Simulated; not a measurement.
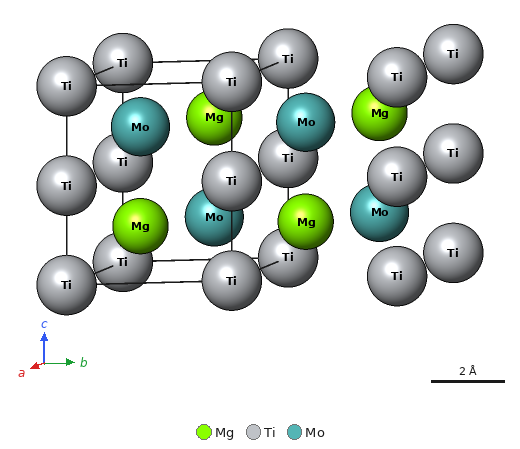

The input geometry (spheres-only view of the cell of the calculation, repeated 1 × 2 × 1, seen slightly off an axis). An atom can appear more than once, as a periodic image.

# MgTiMo: geometry relaxation (part 1 of 2)

MgTiMo (P6₃/mmc, 6 atoms in the cell), computed with DFT PBE, scalar-relativistic, plane waves, PAW, no spin polarisation.

The structure was made by swapping elements on the sites of another compound; it need not be a known phase. It belongs to a series of runs on one base structure; here: KZnP type (P6_3/mmc, No. 194).

Input file:
```yaml
crystal:
  lattice:
    - [4.6117080447, 0.0, 0.0]
    - [-2.3058540224, 3.9938563215, 0.0]
    - [0.0, 0.0, 5.5179831926]
  atoms:
    - { symbol: Mg, position: [0.3333333333, 0.6666666667, 0.75] }
    - { symbol: Mg, position: [0.6666666667, 0.3333333333, 0.25] }
    - { symbol: Ti, position: [0.0, 0.0, 0.0] }
    - { symbol: Ti, position: [0.0, 0.0, 0.5] }
    - { symbol: Mo, position: [0.3333333333, 0.6666666667, 0.25] }
    - { symbol: Mo, position: [0.6666666667, 0.3333333333, 0.75] }
basis:
  ecutwfc: 420
kpoints:
  mp_grid: { grid: [12, 12, 8] }
hamiltonian:
  xc: pbe
scf:
  occupations: { method: gaussian, width: 0.1 }
output:
  forces: true
  stress: true
  eigenvalues: true
  write_density: true
  write_potential: true
  elf: true
  volumetric_format: npy
relax:
  adjacent_minimum: "off"
  f_tol: 0.01
  max_steps: 80
  cell: { stress_tol: 0.05 }
```

Run on 1 thread of Arm Neoverse V2, 24 GiB of memory available, shared host.

Command:
```bash
dft run input.yaml --threads 1 --pin off --max-ram 2560MiB --backend cpu --events-out ev --progress --plain --runs-dir out
```

The program's output:
```
Engine: dft, aarch64-unknown-linux-gnu
Pseudopotentials: kind: paw
Pseudopotential: Mg, paw, valence charge 10, recommended cutoff 420 eV (normal), Mg.paw
Pseudopotential: Ti, paw, valence charge 12, recommended cutoff 420 eV (normal), Ti.paw
Pseudopotential: Mo, paw, valence charge 14, recommended cutoff 420 eV (normal), Mo.paw
Functional definition: PBE
  parameter kappa = 0.804
  parameter beta = 0.06672455060314922
  exchange = pbe_x(kappa = kappa, mu = beta*pi^2/3)
  correlation = pbe_c(beta = beta)
Crystal: 6 atoms, lattice volume = 101.633 Å³
Basis set: ecut = 420 eV, 1981 PW (Γ), exchange–correlation on 64×64×80 points (8 copies of the dense FFT grid, shifted against one another)
Bands: 44, of which v1, the nominal top of the filled ones, is band 36 counted from 1 (35 counted from 0)
Symmetry: 24 space group operations
Space group: P63/mmc (ITA 194), of the structure as read, at distance tolerance 4.7e-5 Å
k-points: 95 of 1152
Non-local potential: Mg, projectors of the file, l = 0: 3, l = 1: 2, l = 2: 1
Non-local potential: Ti, projectors of the file, l = 0: 3, l = 1: 2, l = 2: 3, l = 3: 1
Non-local potential: Mo, projectors of the file, l = 0: 3, l = 1: 2, l = 2: 2, l = 3: 1
PAW form: soft (Blöchl's): semilocal exchange-correlation on the pseudo side does not see the compensation charge
PAW one-centre angular grid: Mg, 110 points (default); XC on 64 Gauss nodes
PAW one-centre angular grid: Ti, 590 points (default); XC on 64 Gauss nodes
PAW one-centre angular grid: Mo, 590 points (default); XC on 64 Gauss nodes
Initial density: superposition of atomic densities (neutral atoms: chi_scale 0, normalization atom), corrected by the library's trained network
Initial wavefunctions: pseudopotential atomic-orbital guess
Functional: x = pbe(κ = 0.804, μ = 0.2195149727645171), c = pbe(β = 0.06672455060314922)
SCF iter   1: F=—  HF=-18756.703667 eV  |F-HF|=—  |Δ(HF+E_count)|=         —  Δρ=1.29e-2  dr2=2.83e-1  ethr=1.77e-3  ⟨swp⟩=4.9  Hψ=16200  notcnv=0
preconditioner: auto → Kerker (q_TF=auto, 2.576 Å⁻¹)  [metal: Δε(μ)=0.008 eV  Ē_g=3.198 eV  σ=0.100 eV  W_gap=0.04  n_scr=22 (ndim 8)  ℏωp=18.0 eV  f_vac=0.000  D(μ)=3.12/eV (n_scr^D=22)]
SCF iter   2: F=—  HF=-18756.686196 eV  |F-HF|=—  |Δ(HF+E_count)|=   1.75e-2  Δρ=6.18e-3  dr2=6.26e-2  ethr=3.93e-4  ⟨swp⟩=1.0  Hψ=4947  notcnv=0  defer=2
SCF iter   3: F=—  HF=-18756.681678 eV  |F-HF|=—  |Δ(HF+E_count)|=   4.52e-3  Δρ=7.71e-4  dr2=3.72e-4  ethr=8.69e-5  ⟨swp⟩=2.0  Hψ=4577  notcnv=0  defer=2
SCF iter   4: F=—  HF=-18756.681688 eV  |F-HF|=—  |Δ(HF+E_count)|=   9.19e-6  Δρ=1.32e-4  dr2=2.27e-5  ethr=5.17e-7  ⟨swp⟩=2.0  Hψ=5289  notcnv=0  defer=2
SCF iter   5: F=—  HF=-18756.681619 eV  |F-HF|=—  |Δ(HF+E_count)|=   6.86e-5  Δρ=3.70e-5  dr2=1.32e-6  ethr=3.15e-8  ⟨swp⟩=2.0  Hψ=5743  notcnv=0  defer=24
SCF iter   6: F=—  HF=-18756.681619 eV  |F-HF|=—  |Δ(HF+E_count)|=   2.90e-7  Δρ=9.34e-6  dr2=1.13e-7  ethr=1.39e-10  ⟨swp⟩=12.3  Hψ=29839  notcnv=0
SCF iter   7: F=-18756.681619 eV  HF=-18756.681619 eV  |F-HF|=3.63e-9  |Δ(HF+E_count)|=   2.91e-8  Δρ=2.41e-6  dr2=7.51e-9  ethr=1.39e-10  ⟨swp⟩=7.0  Hψ=22626  notcnv=0
SCF 1 converged in 7 iterations: F = -18756.681619 eV  dr2 = 7.51e-9
  greatest PAW one-centre occupation: 1.000 electrons in one spin orbital (limit 2), on the Mg atom at site 1 (counted from 0), in its partial waves of l = 0
relax step   1: F+E_penalty+E_count = -18756.68161875 eV  Δ(F+E_penalty+E_count) = +0.000e0 eV  max|allowed force component| = 6.322e-17 eV/Å  Δτ_max = 0.0000 Å  P = +0.079 GPa  Ω = 101.633 Å³  (7 SCF iters, dr2 threshold 1.00e-7 eV, accepted)
Crystal: 6 atoms, lattice volume = 101.770 Å³
Initial density: handed on by an earlier stage of this run
Initial wavefunctions: those handed on with the density
iter 1 solved again at ethr=2.39e-7 eV; its pass at ethr=3.10e-3 eV (dr2=1.72e-4 eV) is discarded
SCF iter   1: F=—  HF=-18756.681692 eV  |F-HF|=—  |Δ(HF+E_count)|=         —  Δρ=2.63e-4  dr2=1.67e-4  ethr=2.39e-7  ⟨swp⟩=2.0  Hψ=17090  notcnv=0
preconditioner: auto → Kerker (q_TF=auto, 2.575 Å⁻¹)  [metal: Δε(μ)=0.012 eV  Ē_g=3.158 eV  σ=0.100 eV  W_gap=0.07  n_scr=22 (ndim 8)  ℏωp=18.0 eV  f_vac=0.000  D(μ)=3.30/eV (n_scr^D=22)]
SCF iter   2: F=—  HF=-18756.681690 eV  |F-HF|=—  |Δ(HF+E_count)|=   1.98e-6  Δρ=1.20e-4  dr2=3.37e-5  ethr=2.32e-7  ⟨swp⟩=1.0  Hψ=4180  notcnv=0
SCF iter   3: F=—  HF=-18756.681612 eV  |F-HF|=—  |Δ(HF+E_count)|=   7.82e-5  Δρ=2.00e-5  dr2=6.50e-7  ethr=4.68e-8  ⟨swp⟩=1.5  Hψ=4630  notcnv=0
iter 4 did not close the SCF: its close was put off for the readings that it lacked (scf_convergence_deferred on its scf_iter line)
SCF iter   4: F=-18756.681611 eV  HF=-18756.681611 eV  |F-HF|=8.97e-9  |Δ(HF+E_count)|=   2.86e-7  Δρ=5.26e-6  dr2=2.39e-8  ethr=9.03e-10  ⟨swp⟩=2.0  Hψ=5675  notcnv=0
iter 5 did not close the SCF: its close was put off for the readings that it lacked (scf_convergence_deferred on its scf_iter line)
SCF iter   5: F=-18756.681611 eV  HF=-18756.681611 eV  |F-HF|=3.11e-9  |Δ(HF+E_count)|=   1.79e-9  Δρ=1.76e-6  dr2=4.54e-9  ethr=3.32e-11  ⟨swp⟩=2.3  Hψ=6330  notcnv=0
SCF iter   6: F=-18756.681611 eV  HF=-18756.681611 eV  |F-HF|=3.64e-12  |Δ(HF+E_count)|=  5.09e-11  Δρ=2.85e-7  dr2=5.38e-11  ethr=6.30e-12  ⟨swp⟩=5.0  Hψ=21415  notcnv=0
SCF 2 converged in 6 iterations: F = -18756.681611 eV  dr2 = 5.38e-11
relax step   2: F+E_penalty+E_count = -18756.68161129 eV  Δ(F+E_penalty+E_count) = +7.459e-6 eV  max|allowed force component| = 7.739e-17 eV/Å  Δτ_max = 0.0000 Å  P = -0.082 GPa  Ω = 101.770 Å³  energy of the carried Pulay correction = -1.545e-5 eV  (6 SCF iters, accepted)
Crystal: 6 atoms, lattice volume = 101.700 Å³
iter 1 solved again at ethr=7.35e-8 eV; its pass at ethr=3.10e-3 eV (dr2=5.29e-5 eV) is discarded
SCF iter   1: F=—  HF=-18756.681712 eV  |F-HF|=—  |Δ(HF+E_count)|=         —  Δρ=1.43e-4  dr2=5.08e-5  ethr=7.35e-8  ⟨swp⟩=2.8  Hψ=17254  notcnv=0
preconditioner: auto → Kerker (q_TF=auto, 2.576 Å⁻¹)  [metal: Δε(μ)=0.011 eV  Ē_g=3.160 eV  σ=0.100 eV  W_gap=0.06  n_scr=22 (ndim 8)  ℏωp=18.0 eV  f_vac=0.000  D(μ)=3.30/eV (n_scr^D=22)]
SCF iter   2: F=—  HF=-18756.681649 eV  |F-HF|=—  |Δ(HF+E_count)|=   6.33e-5  Δρ=6.45e-5  dr2=1.02e-5  ethr=7.06e-8  ⟨swp⟩=1.0  Hψ=4180  notcnv=0
SCF iter   3: F=—  HF=-18756.681641 eV  |F-HF|=—  |Δ(HF+E_count)|=   8.23e-6  Δρ=9.53e-6  dr2=1.41e-7  ethr=1.42e-8  ⟨swp⟩=1.3  Hψ=4216  notcnv=0
iter 4 did not close the SCF: its close was put off for the readings that it lacked (scf_convergence_deferred on its scf_iter line)
SCF iter   4: F=-18756.681641 eV  HF=-18756.681641 eV  |F-HF|=9.97e-10  |Δ(HF+E_count)|=   4.25e-8  Δρ=2.12e-6  dr2=3.35e-9  ethr=1.96e-10  ⟨swp⟩=2.0  Hψ=5740  notcnv=0
iter 5 did not close the SCF: its close was put off for the readings that it lacked (scf_convergence_deferred on its scf_iter line)
SCF iter   5: F=-18756.681641 eV  HF=-18756.681641 eV  |F-HF|=3.02e-10  |Δ(HF+E_count)|=  1.82e-11  Δρ=6.46e-7  dr2=5.07e-10  ethr=4.65e-12  ⟨swp⟩=2.2  Hψ=7400  notcnv=0
SCF iter   6: F=-18756.681641 eV  HF=-18756.681641 eV  |F-HF|=3.64e-12  |Δ(HF+E_count)|=  3.64e-12  Δρ=1.17e-7  dr2=8.95e-12  ethr=1.00e-12  ⟨swp⟩=4.6  Hψ=18413  notcnv=0
SCF 3 converged in 6 iterations: F = -18756.681641 eV  dr2 = 8.95e-12
relax step   3: F+E_penalty+E_count = -18756.68164084 eV  Δ(F+E_penalty+E_count) = -2.955e-5 eV  max|allowed force component| = 8.356e-17 eV/Å  Δτ_max = 0.0000 Å  P = -0.001 GPa  Ω = 101.700 Å³  energy of the carried Pulay correction = -7.485e-6 eV  (6 SCF iters, accepted)
Initial wavefunctions: pseudopotential atomic-orbital guess (no wavefunctions were taken with the density)
iter 1 solved again at ethr=4.03e-8 eV; its pass at ethr=3.10e-3 eV (dr2=2.91e-5 eV) is discarded
SCF iter   1: F=—  HF=-18756.681712 eV  |F-HF|=—  |Δ(HF+E_count)|=         —  Δρ=1.48e-6  dr2=1.07e-9  ethr=4.03e-8  ⟨swp⟩=3.5  Hψ=26395  notcnv=0
eigensolver tolerance schedule: the retry pair's looser diagonalisation over-reported the residual by 27032.91 of it (diagonalisation noise at 0.54 of the residual, at the tolerance the schedule requests for it); recorded, not acted on — ethr = c·dr2/N_el stays at c = 1.0e-1
SCF iter   2: F=—  HF=-18756.681649 eV  |F-HF|=—  |Δ(HF+E_count)|=   6.29e-5  Δρ=7.23e-7  dr2=2.13e-10  ethr=1.49e-12  ⟨swp⟩=3.3  Hψ=10455  notcnv=0
SCF iter   3: F=—  HF=-18756.681649 eV  |F-HF|=—  |Δ(HF+E_count)|=  5.09e-11  Δρ=4.79e-7  dr2=8.70e-11  ethr=1.00e-12  ⟨swp⟩=1.0  Hψ=4180  notcnv=0
iter 4 did not close the SCF: its close was put off for the readings that it lacked (scf_convergence_deferred on its scf_iter line)
SCF iter   4: F=-18756.681649 eV  HF=-18756.681649 eV  |F-HF|=3.64e-12  |Δ(HF+E_count)|=  5.82e-11  Δρ=8.95e-8  dr2=5.34e-12  ethr=1.00e-12  ⟨swp⟩=1.0  Hψ=4180  notcnv=0
iter 5 did not close the SCF: its close was put off for the readings that it lacked (scf_convergence_deferred on its scf_iter line)
SCF iter   5: F=-18756.681649 eV  HF=-18756.681649 eV  |F-HF|=3.64e-12  |Δ(HF+E_count)|=  3.64e-12  Δρ=2.98e-8  dr2=1.20e-12  ethr=1.00e-12  ⟨swp⟩=1.0  Hψ=4180  notcnv=0
iter 6 did not close the SCF: its close was put off for the readings that it lacked (scf_convergence_deferred on its scf_iter line)
SCF iter   6: F=-18756.681649 eV  HF=-18756.681649 eV  |F-HF|=0.00e0  |Δ(HF+E_count)|=  3.64e-12  Δρ=1.74e-8  dr2=2.81e-13  ethr=1.00e-12  ⟨swp⟩=1.0  Hψ=4180  notcnv=0
iter 7 did not close the SCF: its close was put off for the readings that it lacked (scf_convergence_deferred on its scf_iter line)
SCF iter   7: F=-18756.681649 eV  HF=-18756.681649 eV  |F-HF|=3.64e-12  |Δ(HF+E_count)|=  7.28e-12  Δρ=8.51e-9  dr2=5.47e-14  ethr=1.00e-12  ⟨swp⟩=1.0  Hψ=4180  notcnv=0
SCF iter   8: F=-18756.681649 eV  HF=-18756.681649 eV  |F-HF|=3.64e-12  |Δ(HF+E_count)|=  7.28e-12  Δρ=2.26e-9  dr2=3.39e-15  ethr=1.00e-12  ⟨swp⟩=3.0  Hψ=13419  notcnv=0
SCF 4 converged in 8 iterations: F = -18756.681649 eV  dr2 = 3.39e-15
relax step   4: F+E_penalty+E_count = -18756.68164906 eV  Δ(F+E_penalty+E_count) = -8.223e-6 eV  max|allowed force component| = 9.435e-17 eV/Å  Δτ_max = 0.0000 Å  P = -0.001 GPa  Ω = 101.700 Å³  stress off target by 1.97e-3 GPa  SCF on the basis re-selected at this cell (its energy is not comparable with the rows above)  (8 SCF iters)
```

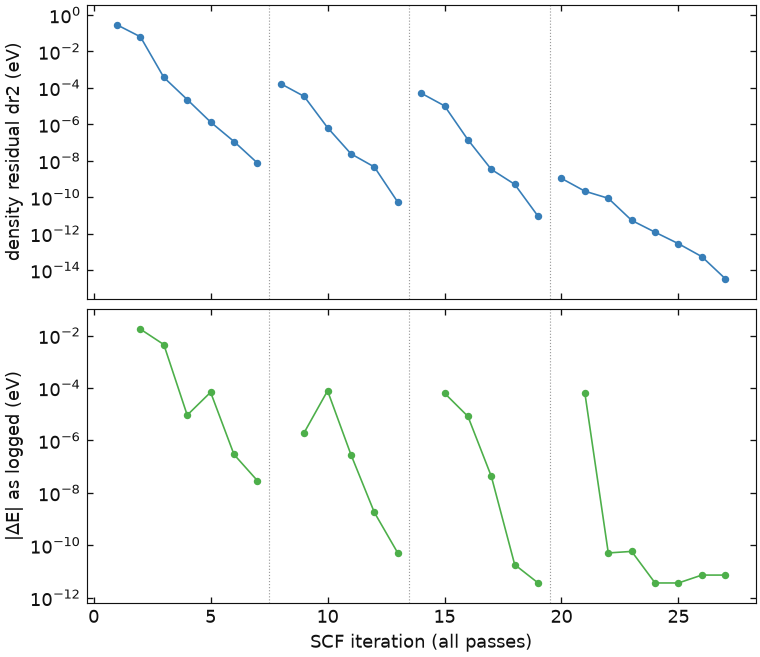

Convergence of the self-consistent field: density residual dr2 and size of the energy change against the SCF iteration. The dotted lines part the SCF passes of the relaxation: geometry steps, rejected trials and re-solves on a re-selected basis. The passes take 7, 6, 6 and 8 iterations.

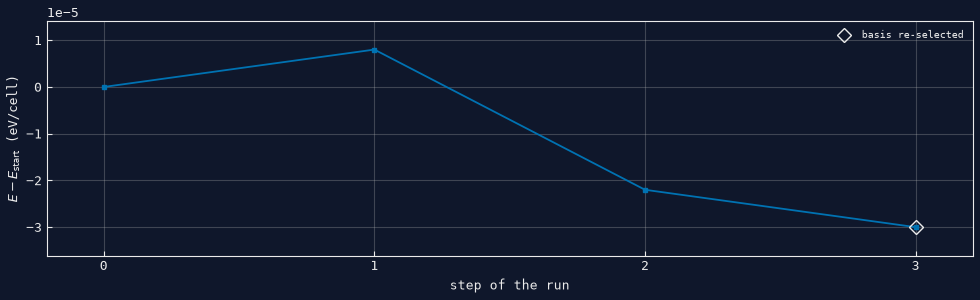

Progress of the relaxation, step by step (the first geometry is step 0 here and step 1 in the log). The atoms keep their places relative to the cell (all moves are under 0.005 Å). The energy falls by next to nothing (0.0 meV per cell of the calculation) in 2 geometry steps. All forces vanish by symmetry, so only the cell relaxes. Pressure: 0.08 GPa at the start and 0.00 GPa at the end. A last SCF at the same geometry on a re-selected plane-wave basis shifts the energy by next to nothing (0.0 meV per cell of the calculation).

Cost: the PBE cell relaxation behind this (6 atoms in its input) needed 92 s of wall time on one thread of Arm Neoverse V2. The machine was shared, and the program was a development build.
